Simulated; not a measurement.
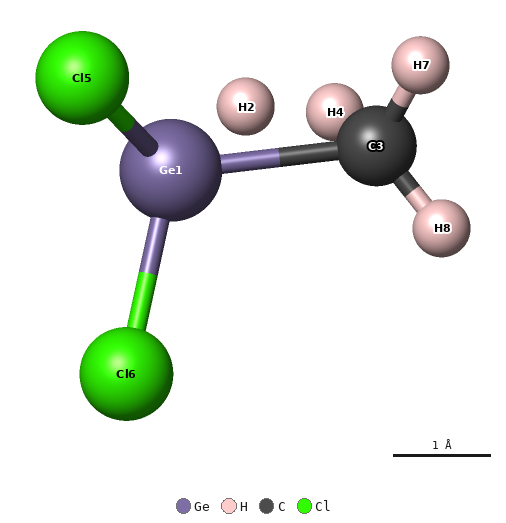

Figure 1. The input geometry (ball-and-stick view, seen at a tilt; atoms are numbered from 1 in the order of the input). Sticks mark near contacts. Bond lengths as drawn: Cl–Ge 2.17 to 2.18 Å, C–Ge 2.14 Å and C–H 1.09 Å.

# CH4Cl2Ge: geometry relaxation

- system: CH4Cl2Ge
- method: RKS r2SCAN-D4/def2-SVP

The input holds or restrains some coordinates. It belongs to a series of runs on one base structure; here: pulled along the bonds that form and break, towards end A. Figures and captions count atoms from 1; the log counts them from 0 in places.

### Log
```
The last accepted step is kept in [file] (removed where the run ends without a failure and the disk answers)
Engine: dft, aarch64-unknown-linux-gnu
Functional definition: r2SCAN
  parameter k0 = 0.174
  parameter k1 = 0.065
  parameter a1 = 4.9479
  exchange = r2scan_x(k0 = k0, k1 = k1, a1 = a1)
  correlation = r2scan_c
1131 factors; their error is unknown
mean field evaluation 1: about -82637.4533 eV, gradient 5.6e1 eV
mean field evaluation 2: about -82598.1327 eV, gradient 1.1e2 eV
mean field evaluation 4: about -82645.6437 eV, gradient 1.3e1 eV
mean field evaluation 8: about -82646.4218 eV, gradient 1.5e-1 eV
mean field evaluation 16: about -82646.3501 eV, gradient 2.0e-3 eV
mean field -82646.35011059 eV, -3037.1973468559 hartree, gradient 8.3e-6 eV, S^2 0.000000; 0 other end points of the search recorded, 0 dependent functions left out
the calculation of the forces begins
reference -82646.35011885 eV, -3037.1973471597 hartree; 38, 38 occupied and 64, 64 virtual orbitals, 1131 factors
relax step   1: F+E_penalty+E_count = -82646.40457830 eV  Δ(F+E_penalty+E_count) = +0.000e0 eV  max|allowed force component| = 2.497e0 eV/Å  E_restraint = 18.08940427 eV  max|allowed force component, restraints' pulls added| = 3.148e1 eV/Å  Δτ_max = 0.0000 Å  (32 SCF iters, accepted)
  distance H 3 - H 1 = 0.9882 Å
  distance Ge 0 - H 1 = 1.9925 Å
  distance H 3 - C 2 = 1.3939 Å
these checks for a lower state are left out or cut short: starts, cluster_reference, orbital_swaps, neighbouring_geometries, increment
1131 factors; their error is unknown
mean field -82647.62672042 eV, -3037.2442614021 hartree, gradient 5.0e-6 eV, S^2 0.000000; 0 other end points of the search recorded, 0 dependent functions left out
the calculation of the forces begins
reference -82647.62672860 eV, -3037.2442617027 hartree; 38, 38 occupied and 64, 64 virtual orbitals, 1131 factors
relax step   2: F+E_penalty+E_count = -82647.67556803 eV  Δ(F+E_penalty+E_count) = -1.271e0 eV  max|allowed force component| = 2.334e0 eV/Å  E_restraint = 6.71785025 eV  max|allowed force component, restraints' pulls added| = 1.908e1 eV/Å  Δτ_max = 0.1949 Å  (36 SCF iters, accepted)
  distance H 3 - H 1 = 1.3432 Å
  distance Ge 0 - H 1 = 1.8101 Å
  distance H 3 - C 2 = 1.2286 Å
these checks for a lower state are left out or cut short: starts, cluster_reference, orbital_swaps, neighbouring_geometries, increment
1131 factors; their error is unknown
mean field evaluation 32: about -82648.7144 eV, gradient 5.1e-3 eV
mean field -82648.64860098 eV, -3037.2818148199 hartree, gradient 1.6e-5 eV, S^2 0.000000; 0 other end points of the search recorded, 0 dependent functions left out
the calculation of the forces begins
reference -82648.64860914 eV, -3037.2818151196 hartree; 38, 38 occupied and 64, 64 virtual orbitals, 1131 factors
relax step   3: F+E_penalty+E_count = -82648.69546518 eV  Δ(F+E_penalty+E_count) = -1.020e0 eV  max|allowed force component| = 1.701e0 eV/Å  E_restraint = 1.17834208 eV  max|allowed force component, restraints' pulls added| = 7.265e0 eV/Å  Δτ_max = 0.1948 Å  (36 SCF iters, accepted)
  distance H 3 - H 1 = 1.6761 Å
  distance Ge 0 - H 1 = 1.6448 Å
  distance H 3 - C 2 = 1.0994 Å
these checks for a lower state are left out or cut short: starts, cluster_reference, orbital_swaps, neighbouring_geometries, increment
1131 factors; their error is unknown
mean field -82649.40991383 eV, -3037.3097925511 hartree, gradient 1.9e-5 eV, S^2 0.000000; 0 other end points of the search recorded, 0 dependent functions left out
the calculation of the forces begins
reference -82649.40992192 eV, -3037.3097928485 hartree; 38, 38 occupied and 64, 64 virtual orbitals, 1131 factors
relax step   4: F+E_penalty+E_count = -82649.45673769 eV  Δ(F+E_penalty+E_count) = -7.613e-1 eV  max|allowed force component| = 1.245e0 eV/Å  E_restraint = 0.02615768 eV  max|allowed force component, restraints' pulls added| = 1.751e0 eV/Å  Δτ_max = 0.1947 Å  (29 SCF iters, accepted)
  distance H 3 - H 1 = 1.9186 Å
  distance Ge 0 - H 1 = 1.5457 Å
  distance H 3 - C 2 = 1.0916 Å
these checks for a lower state are left out or cut short: starts, cluster_reference, orbital_swaps, neighbouring_geometries, increment
1131 factors; their error is unknown
mean field -82649.55837020 eV, -3037.3152482220 hartree, gradient 1.7e-5 eV, S^2 0.000000; 0 other end points of the search recorded, 0 dependent functions left out
the calculation of the forces begins
reference -82649.55837824 eV, -3037.3152485177 hartree; 38, 38 occupied and 64, 64 virtual orbitals, 1131 factors
relax step   5: F+E_penalty+E_count = -82649.60565272 eV  Δ(F+E_penalty+E_count) = -1.489e-1 eV  max|allowed force component| = 1.213e0 eV/Å  E_restraint = 0.03001958 eV  max|allowed force component, restraints' pulls added| = 1.318e0 eV/Å  Δτ_max = 0.2000 Å  (28 SCF iters, accepted)
  distance H 3 - H 1 = 1.9353 Å
  distance Ge 0 - H 1 = 1.5414 Å
  distance H 3 - C 2 = 1.0979 Å
these checks for a lower state are left out or cut short: starts, cluster_reference, orbital_swaps, neighbouring_geometries, increment
1131 factors; their error is unknown
mean field -82649.76956222 eV, -3037.3230093857 hartree, gradient 1.1e-5 eV, S^2 0.000000; 0 other end points of the search recorded, 0 dependent functions left out
the calculation of the forces begins
reference -82649.76957034 eV, -3037.3230096839 hartree; 38, 38 occupied and 64, 64 virtual orbitals, 1131 factors
relax step   6: F+E_penalty+E_count = -82649.81664084 eV  Δ(F+E_penalty+E_count) = -2.110e-1 eV  max|allowed force component| = 1.106e0 eV/Å  E_restraint = 0.05301115 eV  max|allowed force component, restraints' pulls added| = 5.458e-1 eV/Å  Δτ_max = 0.1338 Å  (30 SCF iters, accepted)
  distance H 3 - H 1 = 1.9770 Å
  distance Ge 0 - H 1 = 1.5211 Å
  distance H 3 - C 2 = 1.0828 Å
these checks for a lower state are left out or cut short: starts, cluster_reference, orbital_swaps, neighbouring_geometries, increment
1131 factors; their error is unknown
mean field evaluation 64: about -82649.7684 eV, gradient 1.4e-5 eV
mean field -82649.76841003 eV, -3037.3229670433 hartree, gradient 1.4e-5 eV, S^2 0.000000; 0 other end points of the search recorded, 0 dependent functions left out
the calculation of the forces begins
reference -82649.76841811 eV, -3037.3229673405 hartree; 38, 38 occupied and 64, 64 virtual orbitals, 1131 factors
relax step   7: F+E_penalty+E_count = -82649.81553527 eV  Δ(F+E_penalty+E_count) = +1.106e-3 eV  max|allowed force component| = 9.940e-1 eV/Å  E_restraint = 0.03600427 eV  max|allowed force component, restraints' pulls added| = 2.163e-1 eV/Å  Δτ_max = 0.0626 Å  (29 SCF iters, accepted)
  distance H 3 - H 1 = 1.9628 Å
  distance Ge 0 - H 1 = 1.5180 Å
  distance H 3 - C 2 = 1.0925 Å
these checks for a lower state are left out or cut short: starts, cluster_reference, orbital_swaps, neighbouring_geometries, increment
1131 factors; their error is unknown
mean field -82649.76925441 eV, -3037.3229980739 hartree, gradient 1.3e-5 eV, S^2 0.000000; 0 other end points of the search recorded, 0 dependent functions left out
the calculation of the forces begins
reference -82649.76926247 eV, -3037.3229983700 hartree; 38, 38 occupied and 64, 64 virtual orbitals, 1131 factors
relax step   8: F+E_penalty+E_count = -82649.81641213 eV  Δ(F+E_penalty+E_count) = -8.769e-4 eV  max|allowed force component| = 1.049e0 eV/Å  E_restraint = 0.03227052 eV  max|allowed force component, restraints' pulls added| = 1.393e-2 eV/Å  Δτ_max = 0.0581 Å  (30 SCF iters, accepted)
  distance H 3 - H 1 = 1.9617 Å
  distance Ge 0 - H 1 = 1.5157 Å
  distance H 3 - C 2 = 1.0894 Å
```

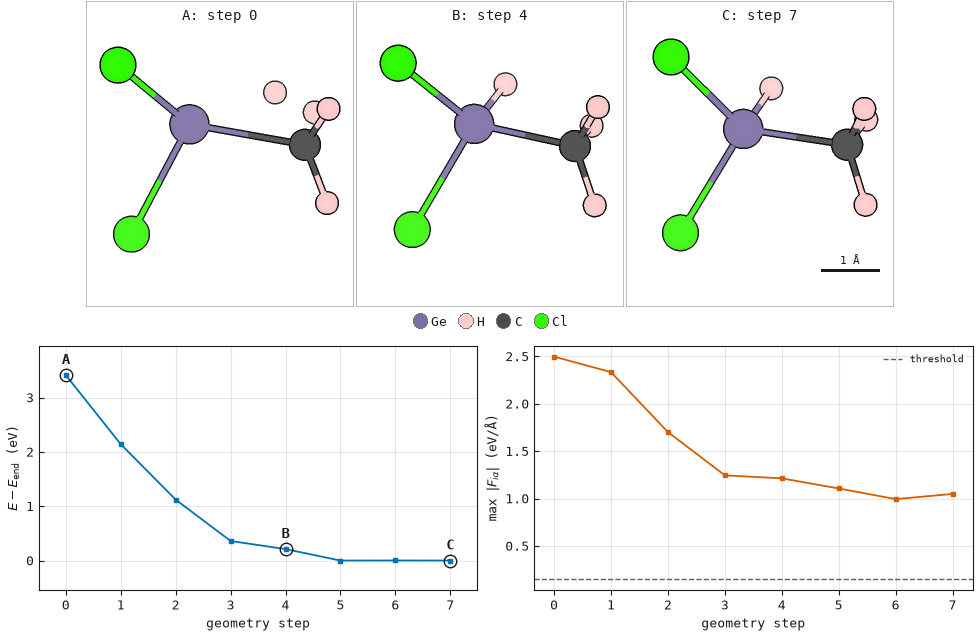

Figure 2. Frames of the restrained relaxation (ball-and-stick view, seen at a tilt) above the curves, on which the letters mark them (the first geometry is step 0 here and step 1 in the log).

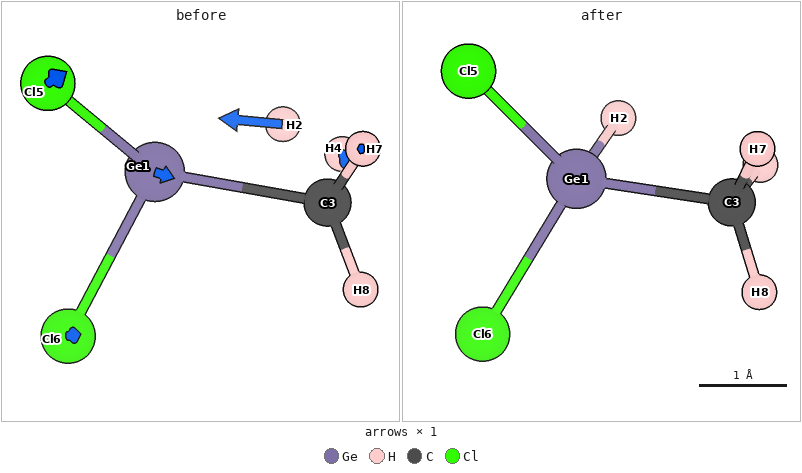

Figure 3. Before (left) and after (right) the restrained relaxation, at one scale (ball-and-stick view, seen at a tilt). The blue arrows give the displacements, at true length. The largest move after the best rigid fit is that of H2, 0.76 Å. Largest moves by element: H 0.76 Å, Cl 0.33 Å, Ge 0.26 Å, C 0.05 Å. Among the contacts that change: Ge1–H2 1.993 → 1.516 Å, C3–H4 1.394 → 1.089 Å, Ge1–C3 2.144 → 1.921 Å, Ge1–Cl5 2.179 → 2.155 Å. New bonds form: Ge1–H2 (1.99 → 1.52 Å). Among the angles that change: C3–Ge1–Cl6 109.2° → 115.0°, Ge1–C3–H8 121.3° → 116.4°, Cl5–Ge1–Cl6 103.8° → 108.2°. The energy falls by 3.412 eV in 7 geometry steps. The largest force component goes from 2.5 to 1 eV/Å. (Atoms are counted from 1 in the order of the input.)

```
1131 factors; their error is unknown
mean field -82649.76925441 eV, -3037.3229980739 hartree, gradient 1.3e-5 eV, S^2 0.000000; 1 other end points of the search recorded, 0 dependent functions left out
the calculation of the forces begins
reference -82649.76926247 eV, -3037.3229983700 hartree; 38, 38 occupied and 64, 64 virtual orbitals, 1131 factors
Total energy: -82649.81642018 eV, -3037.3247313840 hartree
Atom 0 at    -0.580702     0.373186     0.468443 Å, force     0.087819    -0.056856     0.147956 eV/Å
Atom 1 at    -1.276312     0.877617    -0.780195 Å, force    -1.048589     0.730187     0.290357 eV/Å
Atom 2 at     0.779947    -0.488228    -0.578921 Å, force     0.302085    -0.157453     0.470752 eV/Å
Atom 3 at     0.221962    -0.187553    -1.464991 Å, force     0.668302    -0.518643    -0.911797 eV/Å
Atom 4 at     0.065102     1.966959     1.767076 Å, force     0.002210     0.002212    -0.001233 eV/Å
Atom 5 at    -1.832337    -0.960498     1.607973 Å, force    -0.009607    -0.001254     0.008138 eV/Å
Atom 6 at     1.764302    -0.003983    -0.543280 Å, force    -0.000391    -0.012126     0.005675 eV/Å
Atom 7 at     0.857938    -1.577600    -0.475906 Å, force    -0.001830     0.013933    -0.009849 eV/Å
Dipole moment:     0.229795    -0.122840    -0.426030 e Å
```

### Trajectory as extended XYZ (Å, eV, eV/Å), 8 frames, from step=1 to step=8
```
8
Properties=species:S:1:pos:R:3:forces:R:3 step=1 energy=-82646.40458
Ge   -0.7219    0.5289    0.6148    0.9370  -0.7677  -1.9255
H    -0.9123    0.5578   -1.3684   -1.5014   1.1882   1.4525
C     0.7824   -0.4775   -0.5351   -2.0452   1.1969  -0.4682
H    -0.1069   -0.0003   -1.4965    2.4974  -1.5793   1.1392
Cl    0.0936    1.9083    2.0920   -0.0101   0.1485  -0.0887
Cl   -1.8033   -0.9298    1.8092   -0.1472  -0.0643  -0.0497
H     1.7692   -0.0289   -0.6242    0.4313   0.4550  -0.1082
H     0.8991   -1.5586   -0.4916   -0.1619  -0.5772   0.0487
8
Properties=species:S:1:pos:R:3:forces:R:3 step=2 energy=-82647.67557
Ge   -0.7248    0.5265    0.5269    1.5173  -1.2761  -1.1755
H    -1.0378    0.6505   -1.2516   -1.3849   1.1769   2.1395
C     0.7623   -0.4672   -0.5580   -1.6141   0.9827  -0.8673
H     0.0479   -0.1039   -1.4891    2.3336  -1.4594   1.2516
Cl    0.0901    1.9042    2.0838   -0.4722  -0.2145  -0.8906
Cl   -1.8016   -0.9261    1.8038    0.0263   0.4948  -0.6139
H     1.7678   -0.0257   -0.6247   -0.0644   0.3251   0.0387
H     0.8958   -1.5585   -0.4910   -0.3415  -0.0295   0.1176
8
Properties=species:S:1:pos:R:3:forces:R:3 step=3 energy=-82648.69546
Ge   -0.7182    0.5147    0.4603    1.6957  -1.3909  -0.0883
H    -1.1462    0.7337   -1.1127   -1.3323   1.1318   1.7013
C     0.7459   -0.4588   -0.5880    0.0594   0.0905   0.7335
H     0.1907   -0.1997   -1.5008    0.7133  -0.5747  -0.5115
Cl    0.0778    1.8991    2.0618   -0.6049  -0.4013  -1.2936
Cl   -1.8013   -0.9136    1.7889    0.1301   0.6690  -0.8887
H     1.7622   -0.0220   -0.6218   -0.2897   0.2244   0.1520
H     0.8890   -1.5534   -0.4876   -0.3718   0.2512   0.1953
8
Properties=species:S:1:pos:R:3:forces:R:3 step=4 energy=-82649.45674
Ge   -0.6624    0.4632    0.4411    1.2161  -0.8941   0.4937
H    -1.2310    0.8084   -0.9541   -1.2445   1.0207   0.7700
C     0.7569   -0.4647   -0.6012    0.0782   0.0286   0.6672
H     0.2569   -0.2478   -1.5470    0.4024  -0.3557  -0.5517
Cl    0.0504    1.8935    1.9891   -0.3397  -0.2966  -1.0306
Cl   -1.8077   -0.8918    1.7409    0.0956   0.3319  -0.6663
H     1.7585   -0.0130   -0.6030   -0.0339   0.1895   0.1440
H     0.8782   -1.5480   -0.4656   -0.1742  -0.0244   0.1738
8
Properties=species:S:1:pos:R:3:forces:R:3 step=5 energy=-82649.60565
Ge   -0.6223    0.4481    0.3949    0.7256  -0.3558   0.9430
H    -1.3146    0.9212   -0.8985   -0.6529   0.6506   0.6412
C     0.7911   -0.4939   -0.5268   -0.0732   0.2542  -0.1858
H     0.1449   -0.2544   -1.3814    1.0255  -0.8137  -1.2131
Cl    0.0843    1.8750    1.8808   -0.1981   0.1279  -0.4161
Cl   -1.7809   -0.9272    1.5830   -0.3139  -0.0444  -0.1428
H     1.7680    0.0101   -0.6296   -0.2860   0.0794   0.1046
H     0.9293   -1.5789   -0.4222   -0.2271   0.1017   0.2689
8
Properties=species:S:1:pos:R:3:forces:R:3 step=6 energy=-82649.81664
Ge   -0.5710    0.3948    0.4714    0.0428   0.1002   0.3188
H    -1.2499    0.9269   -0.7815   -0.9441   0.7510   0.3676
C     0.7743   -0.4869   -0.5674    0.4629  -0.4335   0.5427
H     0.1641   -0.2880   -1.4395    0.4609  -0.5084  -1.1062
Cl    0.0911    1.9642    1.8202   -0.1274  -0.2281  -0.1546
Cl   -1.8622   -0.9833    1.5336    0.1085   0.1657  -0.0443
H     1.7355    0.0354   -0.6361    0.0178   0.0795   0.0346
H     0.9180   -1.5633   -0.4005   -0.0215   0.0735   0.0415
8
Properties=species:S:1:pos:R:3:forces:R:3 step=7 energy=-82649.81554
Ge   -0.5708    0.3895    0.4715    0.0193  -0.0624   0.1865
H    -1.2643    0.8893   -0.7829   -0.9940   0.7986   0.3294
C     0.7760   -0.4900   -0.5753    0.3906  -0.0213   0.3320
H     0.1920   -0.2373   -1.4633    0.6620  -0.5805  -0.7969
Cl    0.0757    1.9609    1.8063   -0.0418  -0.0802  -0.0836
Cl   -1.8493   -0.9615    1.5705    0.0471   0.0586  -0.0063
H     1.7518    0.0182   -0.5932   -0.0776  -0.0326   0.0223
H     0.8887   -1.5691   -0.4335   -0.0055  -0.0803   0.0166
8
Properties=species:S:1:pos:R:3:forces:R:3 step=8 energy=-82649.81641
Ge   -0.5807    0.3732    0.4684    0.0878  -0.0569   0.1480
H    -1.2763    0.8776   -0.7802   -1.0486   0.7302   0.2904
C     0.7799   -0.4882   -0.5789    0.3021  -0.1575   0.4708
H     0.2220   -0.1876   -1.4650    0.6683  -0.5186  -0.9118
Cl    0.0651    1.9670    1.7671    0.0022   0.0022  -0.0012
Cl   -1.8323   -0.9605    1.6080   -0.0096  -0.0013   0.0081
H     1.7643   -0.0040   -0.5433   -0.0004  -0.0121   0.0057
H     0.8579   -1.5776   -0.4759   -0.0018   0.0139  -0.0098
```

The run was set up as follows.

### The input
```yaml
crystal:
  periodic: [false, false, false]
  atoms:
    - { symbol: Ge, position_ang: [-0.7219, 0.5289, 0.6148] }
    - { symbol: H, position_ang: [-0.9123, 0.5578, -1.3684] }
    - { symbol: C, position_ang: [0.7824, -0.4775, -0.5351] }
    - { symbol: H, position_ang: [-0.1069, -0.0003, -1.4965] }
    - { symbol: Cl, position_ang: [0.0936, 1.9083, 2.092] }
    - { symbol: Cl, position_ang: [-1.8033, -0.9298, 1.8092] }
    - { symbol: H, position_ang: [1.7692, -0.0289, -0.6242] }
    - { symbol: H, position_ang: [0.8991, -1.5586, -0.4916] }
basis:
  gaussian: { orbitals: def2-SVP }
hamiltonian:
  xc: r2scan
  dispersion: d4
relax:
  f_tol: 0.15
  max_steps: 25
  restrain:
    - { distance: [3, 1], at: 1.92, k: 30.0 }
    - { distance: [0, 1], at: 1.51, k: 30.0 }
    - { distance: [3, 2], at: 1.07, k: 30.0 }
```

Launched with:
```bash
dft run input.yaml --threads 2 --pin off --max-ram 3072MiB --backend cpu --events-out ev --progress --plain --runs-dir out
```

### Key numbers

| quantity | value |
| --- | --- |
| outcome | converged under the restraints of the input |
| total energy | −82649.8164 eV |
| mean-field energy | −82649.7693 eV |
| largest force (length of the vector) at the end, held atoms and coordinates included | 1.310 eV/Å |
| hardware | 2 threads of Arm Neoverse V1, 24 GiB of memory available, shared host |
| wall time | 35 s (CPU time 69 s) |
| peak memory | 0.17 GiB |
